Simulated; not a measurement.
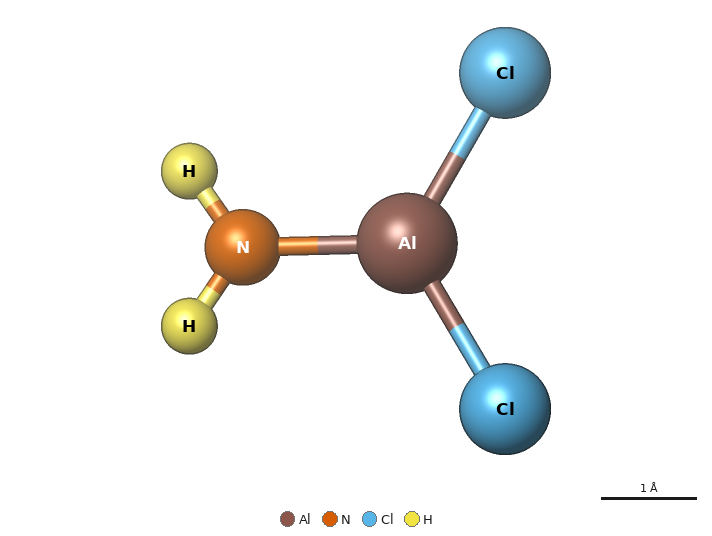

Distant atoms are faded towards the background colour. Computed geometry: PBE0-D4/def2-TZVP optimisation. Masses are those of the most abundant isotopes; constants are for the rigid equilibrium geometry.

### What kind of rotor is it, and what are its rotational constants in MHz?

An asymmetric top (C2v): A = 4489, B = 2212, C = 1482 MHz. Ray's parameter κ is −0.51, nearer the prolate limit.

The PBE0-D4/def2-TZVP relaxation behind this (6 atoms in its input) took 11 s of wall time on 4 threads of Arm Neoverse V2. The host was shared, and the program was a development build.
